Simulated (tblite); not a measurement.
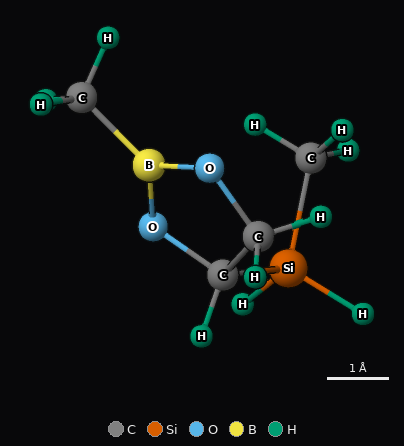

The input geometry (ball-and-stick view, seen at a tilt).

C₄H₁₁BO₂Si: frequency calculation

The run: frequency calculation of C₄H₁₁BO₂Si. Method and program: GFN2-xTB harmonic vibrations, gas phase (tblite 0.8.0).

**Input file**
```
{"job": {"kind": "ir", "xc": "GFN2-xTB", "basis": "xTB"}, "charge": 0, "multiplicity": 1}
C     -1.902179     0.639501     1.162855
Si    -1.900945    -0.955503     0.138510
C     -0.257869    -1.036365    -0.836288
C      0.036872     0.159894    -1.768023
O      1.124612     0.835347    -1.172833
B      1.525883     0.141472    -0.063027
C      2.735893     0.582652     0.854699
O      0.769159    -0.966048     0.159623
H     -1.064565     0.647813     1.856047
H     -1.813689     1.520734     0.531639
H     -2.815925     0.739809     1.741906
H     -1.957057    -2.136679     1.002708
H     -3.000024    -0.961309    -0.839610
H     -0.127832    -1.982509    -1.371360
H     -0.807158     0.853580    -1.848386
H      0.325823    -0.157421    -2.776622
H      3.680180     0.451959     0.332340
H      2.662508     1.633654     1.119580
H      2.776507    -0.001331     1.768779
```

The first line tells a small driver script what to run in tblite; the rest is the geometry in Å.

Launch command:
```bash
OMP_NUM_THREADS=1 python <driver script> task.json out
```

**What the program printed**
```
mode    cm-1     km/mol
  1      38.1      0.19
  2      48.1      0.31
  3      55.2      0.21
  4     108.6      0.07
  5     141.4      0.70
  6     154.8      0.70
  7     207.6      4.02
  8     264.9      1.75
  9     322.0     10.62
 10     461.9     40.54
 11     475.8     40.74
 12     555.2      2.00
 13     593.8     17.66
 14     616.4     32.13
 15     687.7     91.50
 16     743.9     39.11
 17     752.2    139.30
 18     780.3    112.09
 19     824.8     76.15
 20     833.6     57.03
 21     841.2    120.47
 22     848.7     59.29
 23     887.6     82.66
 24     992.1     28.97
 25    1016.0     33.70
 26    1026.7     15.69
 27    1055.3     53.27
 28    1153.0    289.64
 29    1168.7      0.66
 30    1235.6     64.95
 31    1252.2     37.63
 32    1276.5    224.94
 33    1305.1     42.85
 34    1366.0     15.02
 35    1383.6     37.77
 36    1471.7      0.91
 37    1476.6      0.26
 38    1485.3      2.13
 39    1489.3      1.41
 40    1493.2      0.55
 41    2199.8    353.87
 42    2255.5    279.24
 43    2892.4     22.68
 44    2904.7     86.79
 45    2926.7     50.53
 46    3024.6     21.08
 47    3031.4     13.98
 48    3035.8     24.43
 49    3039.5     20.13
 50    3048.1     18.36
 51    3059.6     22.84
```

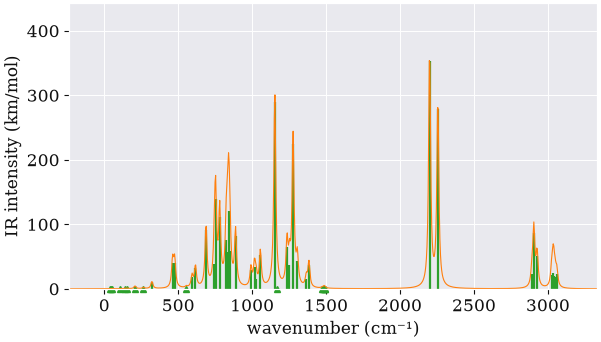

Harmonic infrared spectrum, unscaled: sticks (degenerate modes added up, dark ones marked on the axis) with a Lorentzian envelope of 16 cm⁻¹ full width, scaled to the tallest stick. 51 modes from 38 to 3060 cm⁻¹, none imaginary. The strongest line is at 2200 cm⁻¹ (354 km/mol).

**Summary**

- outcome: converged
- total energy: −689.7145 eV
- zero-point energy: 91.9340 kcal/mol
- hardware: 1 CPU thread, shared host
- wall time: 0.75 s
- peak memory: 0.18 GiB

Hardware used: one thread of Arm Neoverse V1. The machine was shared with other jobs.
